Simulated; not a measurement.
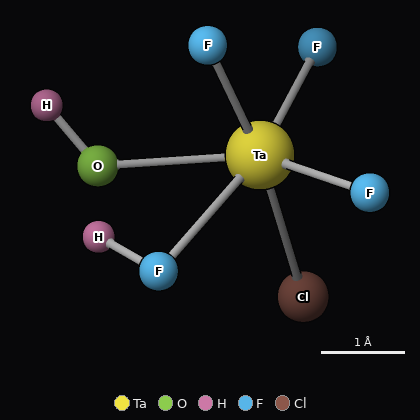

Figure 1. The starting structure (ball-and-stick view, seen on its broad side). Sticks mark near contacts. Bond lengths as drawn: Cl–Ta 2.32 Å, F–H 1.08 Å, F–Ta 1.85 to 2.17 Å, H–O 0.96 Å and O–Ta 2.04 Å.

**Molecular dynamics, with input and output: TaH$_{2}$ClOF$_{4}$ (part 1 of 3)**

TaH$_{2}$ClOF$_{4}$, computed with RKS BHLYP/def2-SVP.

It belongs to a series of runs on one base structure; here: dynamics from the highest image of the converged band.

## What the program printed
```
Engine: dft, aarch64-unknown-linux-gnu
Functional definition: BHLYP
  parameter a = 0.5
  exchange = (1 - a)*b88_x + a*exact_x
  correlation = lyp_c
1322 factors; integrals over basis functions are off by at most 3.2e-4 eV
mean field evaluation 1: about -26997.8326 eV, gradient 7.4e1 eV
mean field evaluation 2: about -26980.6373 eV, gradient 1.3e2 eV
mean field evaluation 4: about -27007.3694 eV, gradient 3.9e0 eV
mean field evaluation 8: about -27007.5552 eV, gradient 2.9e-1 eV
mean field evaluation 16: about -27007.5554 eV, gradient 1.6e-4 eV
mean field -27007.55537547 eV, -992.5093536699 hartree, gradient 3.0e-5 eV, S^2 0.000000; 0 other end points of the search recorded, 0 dependent functions left out
the calculation of the forces begins
reference -27007.55558745 eV, -992.5093614602 hartree; 38, 38 occupied and 92, 92 virtual orbitals, 1322 factors
md step     0: t =     0.00 fs  T =   300.0 K  F+E_penalty+E_count = -27007.55537547 eV  E_kin = 0.271446 eV  conserved = -27007.28392947 eV  (31 SCF iters)
these checks for a lower state are left out or cut short: starts, cluster_reference, orbital_swaps, neighbouring_geometries, increment
1322 factors; integrals over basis functions are off by at most 3.2e-4 eV
mean field -27007.55232784 eV, -992.5092416716 hartree, gradient 2.6e-5 eV, S^2 0.000000; 0 other end points of the search recorded, 0 dependent functions left out
the calculation of the forces begins
reference -27007.55253984 eV, -992.5092494625 hartree; 38, 38 occupied and 92, 92 virtual orbitals, 1322 factors
md step     1: t =     0.50 fs  T =   296.7 K  F+E_penalty+E_count = -27007.55232784 eV  E_kin = 0.268474 eV  conserved = -27007.28385375 eV  (37 SCF iters)
[... from here on the SCF iterations and repeated set-up lines of each step are left out, up to the last step ...]
md step     2: t =     1.00 fs  T =   288.0 K  F+E_penalty+E_count = -27007.54423672 eV  E_kin = 0.260597 eV  conserved = -27007.28363945 eV  (37 SCF iters)
md step     3: t =     1.50 fs  T =   277.4 K  F+E_penalty+E_count = -27007.53441690 eV  E_kin = 0.251021 eV  conserved = -27007.28339561 eV  (37 SCF iters)
md step     4: t =     2.00 fs  T =   268.9 K  F+E_penalty+E_count = -27007.52659068 eV  E_kin = 0.243325 eV  conserved = -27007.28326567 eV  (37 SCF iters)
md step     5: t =     2.50 fs  T =   264.6 K  F+E_penalty+E_count = -27007.52273059 eV  E_kin = 0.239410 eV  conserved = -27007.28332028 eV  (37 SCF iters)
md step     6: t =     3.00 fs  T =   263.6 K  F+E_penalty+E_count = -27007.52200694 eV  E_kin = 0.238508 eV  conserved = -27007.28349930 eV  (37 SCF iters)
md step     7: t =     3.50 fs  T =   263.0 K  F+E_penalty+E_count = -27007.52166886 eV  E_kin = 0.238002 eV  conserved = -27007.28366731 eV  (37 SCF iters)
md step     8: t =     4.00 fs  T =   260.1 K  F+E_penalty+E_count = -27007.51908256 eV  E_kin = 0.235365 eV  conserved = -27007.28371774 eV  (37 SCF iters)
md step     9: t =     4.50 fs  T =   253.9 K  F+E_penalty+E_count = -27007.51337466 eV  E_kin = 0.229740 eV  conserved = -27007.28363419 eV  (37 SCF iters)
md step    10: t =     5.00 fs  T =   245.6 K  F+E_penalty+E_count = -27007.50574410 eV  E_kin = 0.222269 eV  conserved = -27007.28347549 eV  (37 SCF iters)
md step    11: t =     5.50 fs  T =   237.9 K  F+E_penalty+E_count = -27007.49860779 eV  E_kin = 0.215284 eV  conserved = -27007.28332398 eV  (37 SCF iters)
md step    12: t =     6.00 fs  T =   233.3 K  F+E_penalty+E_count = -27007.49431323 eV  E_kin = 0.211066 eV  conserved = -27007.28324770 eV  (37 SCF iters)
md step    13: t =     6.50 fs  T =   232.9 K  F+E_penalty+E_count = -27007.49405571 eV  E_kin = 0.210776 eV  conserved = -27007.28327941 eV  (37 SCF iters)
md step    14: t =     7.00 fs  T =   236.4 K  F+E_penalty+E_count = -27007.49734688 eV  E_kin = 0.213936 eV  conserved = -27007.28341130 eV  (37 SCF iters)
md step    15: t =     7.50 fs  T =   241.5 K  F+E_penalty+E_count = -27007.50214234 eV  E_kin = 0.218546 eV  conserved = -27007.28359608 eV  (37 SCF iters)
md step    16: t =     8.00 fs  T =   245.2 K  F+E_penalty+E_count = -27007.50560841 eV  E_kin = 0.221853 eV  conserved = -27007.28375571 eV  (32 SCF iters)
md step    17: t =     8.50 fs  T =   244.9 K  F+E_penalty+E_count = -27007.50536350 eV  E_kin = 0.221557 eV  conserved = -27007.28380618 eV  (37 SCF iters)
md step    18: t =     9.00 fs  T =   239.9 K  F+E_penalty+E_count = -27007.50077095 eV  E_kin = 0.217068 eV  conserved = -27007.28370253 eV  (37 SCF iters)
md step    19: t =     9.50 fs  T =   232.2 K  F+E_penalty+E_count = -27007.49357826 eV  E_kin = 0.210093 eV  conserved = -27007.28348529 eV  (37 SCF iters)
md step    20: t =    10.00 fs  T =   225.4 K  F+E_penalty+E_count = -27007.48724383 eV  E_kin = 0.203965 eV  conserved = -27007.28327882 eV  (37 SCF iters)
md step    21: t =    10.50 fs  T =   223.0 K  F+E_penalty+E_count = -27007.48503120 eV  E_kin = 0.201816 eV  conserved = -27007.28321473 eV  (37 SCF iters)
md step    22: t =    11.00 fs  T =   226.3 K  F+E_penalty+E_count = -27007.48804531 eV  E_kin = 0.204718 eV  conserved = -27007.28332752 eV  (37 SCF iters)
md step    23: t =    11.50 fs  T =   233.4 K  F+E_penalty+E_count = -27007.49472081 eV  E_kin = 0.211195 eV  conserved = -27007.28352600 eV  (36 SCF iters)
md step    24: t =    12.00 fs  T =   241.5 K  F+E_penalty+E_count = -27007.50217075 eV  E_kin = 0.218500 eV  conserved = -27007.28367101 eV  (36 SCF iters)
md step    25: t =    12.50 fs  T =   248.2 K  F+E_penalty+E_count = -27007.50827972 eV  E_kin = 0.224603 eV  conserved = -27007.28367692 eV  (36 SCF iters)
md step    26: t =    13.00 fs  T =   253.6 K  F+E_penalty+E_count = -27007.51303435 eV  E_kin = 0.229483 eV  conserved = -27007.28355157 eV  (36 SCF iters)
md step    27: t =    13.50 fs  T =   259.8 K  F+E_penalty+E_count = -27007.51844466 eV  E_kin = 0.235075 eV  conserved = -27007.28336920 eV  (36 SCF iters)
md step    28: t =    14.00 fs  T =   269.9 K  F+E_penalty+E_count = -27007.52741007 eV  E_kin = 0.244188 eV  conserved = -27007.28322241 eV  (37 SCF iters)
md step    29: t =    14.50 fs  T =   286.3 K  F+E_penalty+E_count = -27007.54226217 eV  E_kin = 0.259077 eV  conserved = -27007.28318508 eV  (37 SCF iters)
md step    30: t =    15.00 fs  T =   309.8 K  F+E_penalty+E_count = -27007.56359223 eV  E_kin = 0.280302 eV  conserved = -27007.28329024 eV  (37 SCF iters)
md step    31: t =    15.50 fs  T =   338.4 K  F+E_penalty+E_count = -27007.58974273 eV  E_kin = 0.306226 eV  conserved = -27007.28351703 eV  (37 SCF iters)
md step    32: t =    16.00 fs  T =   368.4 K  F+E_penalty+E_count = -27007.61716780 eV  E_kin = 0.333378 eV  conserved = -27007.28378966 eV  (37 SCF iters)
md step    33: t =    16.50 fs  T =   395.3 K  F+E_penalty+E_count = -27007.64165876 eV  E_kin = 0.357663 eV  conserved = -27007.28399567 eV  (37 SCF iters)
md step    34: t =    17.00 fs  T =   415.6 K  F+E_penalty+E_count = -27007.66010218 eV  E_kin = 0.376069 eV  conserved = -27007.28403299 eV  (32 SCF iters)
md step    35: t =    17.50 fs  T =   429.0 K  F+E_penalty+E_count = -27007.67203035 eV  E_kin = 0.388161 eV  conserved = -27007.28386970 eV  (37 SCF iters)
md step    36: t =    18.00 fs  T =   438.2 K  F+E_penalty+E_count = -27007.68004797 eV  E_kin = 0.396465 eV  conserved = -27007.28358300 eV  (37 SCF iters)
md step    37: t =    18.50 fs  T =   447.9 K  F+E_penalty+E_count = -27007.68861600 eV  E_kin = 0.405291 eV  conserved = -27007.28332535 eV  (37 SCF iters)
md step    38: t =    19.00 fs  T =   462.5 K  F+E_penalty+E_count = -27007.70173408 eV  E_kin = 0.418509 eV  conserved = -27007.28322510 eV  (37 SCF iters)
md step    39: t =    19.50 fs  T =   483.7 K  F+E_penalty+E_count = -27007.72100319 eV  E_kin = 0.437704 eV  conserved = -27007.28329940 eV  (36 SCF iters)
md step    40: t =    20.00 fs  T =   510.5 K  F+E_penalty+E_count = -27007.74533475 eV  E_kin = 0.461872 eV  conserved = -27007.28346274 eV  (36 SCF iters)
md step    41: t =    20.50 fs  T =   540.0 K  F+E_penalty+E_count = -27007.77220640 eV  E_kin = 0.488595 eV  conserved = -27007.28361185 eV  (35 SCF iters)
md step    42: t =    21.00 fs  T =   569.8 K  F+E_penalty+E_count = -27007.79924979 eV  E_kin = 0.515555 eV  conserved = -27007.28369469 eV  (35 SCF iters)
md step    43: t =    21.50 fs  T =   598.4 K  F+E_penalty+E_count = -27007.82512600 eV  E_kin = 0.541413 eV  conserved = -27007.28371262 eV  (36 SCF iters)
md step    44: t =    22.00 fs  T =   625.4 K  F+E_penalty+E_count = -27007.84958757 eV  E_kin = 0.565905 eV  conserved = -27007.28368211 eV  (36 SCF iters)
md step    45: t =    22.50 fs  T =   651.7 K  F+E_penalty+E_count = -27007.87324322 eV  E_kin = 0.589634 eV  conserved = -27007.28360943 eV  (37 SCF iters)
md step    46: t =    23.00 fs  T =   678.5 K  F+E_penalty+E_count = -27007.89740052 eV  E_kin = 0.613898 eV  conserved = -27007.28350262 eV  (37 SCF iters)
md step    47: t =    23.50 fs  T =   707.8 K  F+E_penalty+E_count = -27007.92383534 eV  E_kin = 0.640431 eV  conserved = -27007.28340481 eV  (37 SCF iters)
md step    48: t =    24.00 fs  T =   741.2 K  F+E_penalty+E_count = -27007.95406133 eV  E_kin = 0.670663 eV  conserved = -27007.28339792 eV  (37 SCF iters)
md step    49: t =    24.50 fs  T =   778.7 K  F+E_penalty+E_count = -27007.98810913 eV  E_kin = 0.704566 eV  conserved = -27007.28354331 eV  (37 SCF iters)
md step    50: t =    25.00 fs  T =   817.7 K  F+E_penalty+E_count = -27008.02369709 eV  E_kin = 0.739896 eV  conserved = -27007.28380080 eV  (36 SCF iters)
md step    51: t =    25.50 fs  T =   854.2 K  F+E_penalty+E_count = -27008.05691953 eV  E_kin = 0.772897 eV  conserved = -27007.28402301 eV  (36 SCF iters)
md step    52: t =    26.00 fs  T =   884.6 K  F+E_penalty+E_count = -27008.08445403 eV  E_kin = 0.800389 eV  conserved = -27007.28406464 eV  (32 SCF iters)
md step    53: t =    26.50 fs  T =   908.2 K  F+E_penalty+E_count = -27008.10568429 eV  E_kin = 0.821774 eV  conserved = -27007.28391071 eV  (36 SCF iters)
md step    54: t =    27.00 fs  T =   927.5 K  F+E_penalty+E_count = -27008.12290768 eV  E_kin = 0.839217 eV  conserved = -27007.28369084 eV  (36 SCF iters)
md step    55: t =    27.50 fs  T =   945.9 K  F+E_penalty+E_count = -27008.13944363 eV  E_kin = 0.855885 eV  conserved = -27007.28355913 eV  (36 SCF iters)
md step    56: t =    28.00 fs  T =   965.7 K  F+E_penalty+E_count = -27008.15734772 eV  E_kin = 0.873778 eV  conserved = -27007.28356923 eV  (36 SCF iters)
md step    57: t =    28.50 fs  T =   986.8 K  F+E_penalty+E_count = -27008.17655428 eV  E_kin = 0.892892 eV  conserved = -27007.28366225 eV  (36 SCF iters)
md step    58: t =    29.00 fs  T =  1007.9 K  F+E_penalty+E_count = -27008.19567885 eV  E_kin = 0.911927 eV  conserved = -27007.28375206 eV  (36 SCF iters)
md step    59: t =    29.50 fs  T =  1027.3 K  F+E_penalty+E_count = -27008.21329932 eV  E_kin = 0.929500 eV  conserved = -27007.28379889 eV  (36 SCF iters)
md step    60: t =    30.00 fs  T =  1044.2 K  F+E_penalty+E_count = -27008.22862999 eV  E_kin = 0.944820 eV  conserved = -27007.28380996 eV  (36 SCF iters)
md step    61: t =    30.50 fs  T =  1058.4 K  F+E_penalty+E_count = -27008.24150245 eV  E_kin = 0.957703 eV  conserved = -27007.28379895 eV  (36 SCF iters)
md step    62: t =    31.00 fs  T =  1070.3 K  F+E_penalty+E_count = -27008.25219798 eV  E_kin = 0.968438 eV  conserved = -27007.28376034 eV  (36 SCF iters)
md step    63: t =    31.50 fs  T =  1080.7 K  F+E_penalty+E_count = -27008.26149401 eV  E_kin = 0.977808 eV  conserved = -27007.28368645 eV  (36 SCF iters)
md step    64: t =    32.00 fs  T =  1090.9 K  F+E_penalty+E_count = -27008.27068567 eV  E_kin = 0.987076 eV  conserved = -27007.28360920 eV  (35 SCF iters)
md step    65: t =    32.50 fs  T =  1102.3 K  F+E_penalty+E_count = -27008.28102741 eV  E_kin = 0.997419 eV  conserved = -27007.28360815 eV  (35 SCF iters)
md step    66: t =    33.00 fs  T =  1114.9 K  F+E_penalty+E_count = -27008.29254600 eV  E_kin = 1.008801 eV  conserved = -27007.28374468 eV  (35 SCF iters)
md step    67: t =    33.50 fs  T =  1126.5 K  F+E_penalty+E_count = -27008.30321399 eV  E_kin = 1.019244 eV  conserved = -27007.28396983 eV  (35 SCF iters)
md step    68: t =    34.00 fs  T =  1133.5 K  F+E_penalty+E_count = -27008.30974668 eV  E_kin = 1.025617 eV  conserved = -27007.28412999 eV  (35 SCF iters)
md step    69: t =    34.50 fs  T =  1133.6 K  F+E_penalty+E_count = -27008.30985411 eV  E_kin = 1.025748 eV  conserved = -27007.28410580 eV  (35 SCF iters)
md step    70: t =    35.00 fs  T =  1127.3 K  F+E_penalty+E_count = -27008.30394422 eV  E_kin = 1.020003 eV  conserved = -27007.28394128 eV  (32 SCF iters)
md step    71: t =    35.50 fs  T =  1117.0 K  F+E_penalty+E_count = -27008.29447527 eV  E_kin = 1.010674 eV  conserved = -27007.28380159 eV  (36 SCF iters)
md step    72: t =    36.00 fs  T =  1104.9 K  F+E_penalty+E_count = -27008.28357115 eV  E_kin = 0.999769 eV  conserved = -27007.28380167 eV  (36 SCF iters)
md step    73: t =    36.50 fs  T =  1091.3 K  F+E_penalty+E_count = -27008.27132211 eV  E_kin = 0.987415 eV  conserved = -27007.28390697 eV  (35 SCF iters)
md step    74: t =    37.00 fs  T =  1074.5 K  F+E_penalty+E_count = -27008.25621988 eV  E_kin = 0.972220 eV  conserved = -27007.28400035 eV  (36 SCF iters)
md step    75: t =    37.50 fs  T =  1053.1 K  F+E_penalty+E_count = -27008.23684277 eV  E_kin = 0.952837 eV  conserved = -27007.28400529 eV  (35 SCF iters)
md step    76: t =    38.00 fs  T =  1026.8 K  F+E_penalty+E_count = -27008.21303532 eV  E_kin = 0.929105 eV  conserved = -27007.28393045 eV  (35 SCF iters)
md step    77: t =    38.50 fs  T =   996.9 K  F+E_penalty+E_count = -27008.18587188 eV  E_kin = 0.902045 eV  conserved = -27007.28382678 eV  (35 SCF iters)
md step    78: t =    39.00 fs  T =   965.1 K  F+E_penalty+E_count = -27008.15695734 eV  E_kin = 0.873229 eV  conserved = -27007.28372844 eV  (35 SCF iters)
md step    79: t =    39.50 fs  T =   933.1 K  F+E_penalty+E_count = -27008.12790440 eV  E_kin = 0.844269 eV  conserved = -27007.28363547 eV  (36 SCF iters)
md step    80: t =    40.00 fs  T =   902.7 K  F+E_penalty+E_count = -27008.10028245 eV  E_kin = 0.816744 eV  conserved = -27007.28353825 eV  (35 SCF iters)
md step    81: t =    40.50 fs  T =   875.6 K  F+E_penalty+E_count = -27008.07569133 eV  E_kin = 0.792235 eV  conserved = -27007.28345611 eV  (35 SCF iters)
md step    82: t =    41.00 fs  T =   853.2 K  F+E_penalty+E_count = -27008.05543045 eV  E_kin = 0.771991 eV  conserved = -27007.28343986 eV  (35 SCF iters)
md step    83: t =    41.50 fs  T =   835.8 K  F+E_penalty+E_count = -27008.03977000 eV  E_kin = 0.756253 eV  conserved = -27007.28351657 eV  (35 SCF iters)
md step    84: t =    42.00 fs  T =   822.3 K  F+E_penalty+E_count = -27008.02763260 eV  E_kin = 0.744006 eV  conserved = -27007.28362654 eV  (35 SCF iters)
md step    85: t =    42.50 fs  T =   811.0 K  F+E_penalty+E_count = -27008.01750526 eV  E_kin = 0.733852 eV  conserved = -27007.28365319 eV  (36 SCF iters)
md step    86: t =    43.00 fs  T =   801.9 K  F+E_penalty+E_count = -27008.00911038 eV  E_kin = 0.725568 eV  conserved = -27007.28354262 eV  (36 SCF iters)
md step    87: t =    43.50 fs  T =   796.6 K  F+E_penalty+E_count = -27008.00412737 eV  E_kin = 0.720745 eV  conserved = -27007.28338193 eV  (35 SCF iters)
md step    88: t =    44.00 fs  T =   797.5 K  F+E_penalty+E_count = -27008.00489777 eV  E_kin = 0.721574 eV  conserved = -27007.28332405 eV  (35 SCF iters)
md step    89: t =    44.50 fs  T =   805.5 K  F+E_penalty+E_count = -27008.01222424 eV  E_kin = 0.728794 eV  conserved = -27007.28343013 eV  (32 SCF iters)
md step    90: t =    45.00 fs  T =   818.8 K  F+E_penalty+E_count = -27008.02447474 eV  E_kin = 0.740856 eV  conserved = -27007.28361835 eV  (35 SCF iters)
md step    91: t =    45.50 fs  T =   834.4 K  F+E_penalty+E_count = -27008.03874425 eV  E_kin = 0.754983 eV  conserved = -27007.28376173 eV  (35 SCF iters)
md step    92: t =    46.00 fs  T =   849.8 K  F+E_penalty+E_count = -27008.05273081 eV  E_kin = 0.768930 eV  conserved = -27007.28380073 eV  (35 SCF iters)
md step    93: t =    46.50 fs  T =   864.2 K  F+E_penalty+E_count = -27008.06569004 eV  E_kin = 0.781929 eV  conserved = -27007.28376141 eV  (35 SCF iters)
md step    94: t =    47.00 fs  T =   878.0 K  F+E_penalty+E_count = -27008.07813061 eV  E_kin = 0.794431 eV  conserved = -27007.28369925 eV  (36 SCF iters)
md step    95: t =    47.50 fs  T =   892.3 K  F+E_penalty+E_count = -27008.09100994 eV  E_kin = 0.807362 eV  conserved = -27007.28364753 eV  (36 SCF iters)
md step    96: t =    48.00 fs  T =   908.0 K  F+E_penalty+E_count = -27008.10519723 eV  E_kin = 0.821587 eV  conserved = -27007.28361005 eV  (36 SCF iters)
md step    97: t =    48.50 fs  T =   925.9 K  F+E_penalty+E_count = -27008.12132834 eV  E_kin = 0.837734 eV  conserved = -27007.28359454 eV  (36 SCF iters)
md step    98: t =    49.00 fs  T =   946.0 K  F+E_penalty+E_count = -27008.13961877 eV  E_kin = 0.855981 eV  conserved = -27007.28363786 eV  (36 SCF iters)
md step    99: t =    49.50 fs  T =   967.6 K  F+E_penalty+E_count = -27008.15930869 eV  E_kin = 0.875529 eV  conserved = -27007.28377953 eV  (35 SCF iters)
md step   100: t =    50.00 fs  T =   988.2 K  F+E_penalty+E_count = -27008.17817185 eV  E_kin = 0.894186 eV  conserved = -27007.28398612 eV  (36 SCF iters)
md step   101: t =    50.50 fs  T =  1004.6 K  F+E_penalty+E_count = -27008.19313105 eV  E_kin = 0.909010 eV  conserved = -27007.28412097 eV  (36 SCF iters)
md step   102: t =    51.00 fs  T =  1014.9 K  F+E_penalty+E_count = -27008.20230460 eV  E_kin = 0.918260 eV  conserved = -27007.28404507 eV  (36 SCF iters)
md step   103: t =    51.50 fs  T =  1020.3 K  F+E_penalty+E_count = -27008.20695998 eV  E_kin = 0.923179 eV  conserved = -27007.28378103 eV  (36 SCF iters)
md step   104: t =    52.00 fs  T =  1025.1 K  F+E_penalty+E_count = -27008.21106750 eV  E_kin = 0.927526 eV  conserved = -27007.28354108 eV  (36 SCF iters)
md step   105: t =    52.50 fs  T =  1032.9 K  F+E_penalty+E_count = -27008.21816665 eV  E_kin = 0.934632 eV  conserved = -27007.28353476 eV  (36 SCF iters)
md step   106: t =    53.00 fs  T =  1043.9 K  F+E_penalty+E_count = -27008.22830907 eV  E_kin = 0.944547 eV  conserved = -27007.28376162 eV  (36 SCF iters)
md step   107: t =    53.50 fs  T =  1054.3 K  F+E_penalty+E_count = -27008.23801461 eV  E_kin = 0.953981 eV  conserved = -27007.28403328 eV  (32 SCF iters)
md step   108: t =    54.00 fs  T =  1059.7 K  F+E_penalty+E_count = -27008.24299781 eV  E_kin = 0.958829 eV  conserved = -27007.28416834 eV  (36 SCF iters)
md step   109: t =    54.50 fs  T =  1057.4 K  F+E_penalty+E_count = -27008.24092091 eV  E_kin = 0.956798 eV  conserved = -27007.28412286 eV  (36 SCF iters)
md step   110: t =    55.00 fs  T =  1048.0 K  F+E_penalty+E_count = -27008.23219394 eV  E_kin = 0.948227 eV  conserved = -27007.28396674 eV  (36 SCF iters)
md step   111: t =    55.50 fs  T =  1033.6 K  F+E_penalty+E_count = -27008.21902814 eV  E_kin = 0.935234 eV  conserved = -27007.28379462 eV  (36 SCF iters)
md step   112: t =    56.00 fs  T =  1017.1 K  F+E_penalty+E_count = -27008.20399942 eV  E_kin = 0.920329 eV  conserved = -27007.28367038 eV  (36 SCF iters)
md step   113: t =    56.50 fs  T =  1000.6 K  F+E_penalty+E_count = -27008.18899658 eV  E_kin = 0.905372 eV  conserved = -27007.28362485 eV  (36 SCF iters)
```

Run time: the BHLYP/def2-SVP dynamics run behind this (9 atoms in its input) took 11 min of wall time on 4 threads of Arm Neoverse V1, with a peak memory of 0.36 GiB. Launch command: `dft run input.yaml --threads 4 --pin off --max-ram 5120MiB --backend cpu --events-out ev --progress --plain --runs-dir out`. The host was shared with other jobs. The program was a development build.
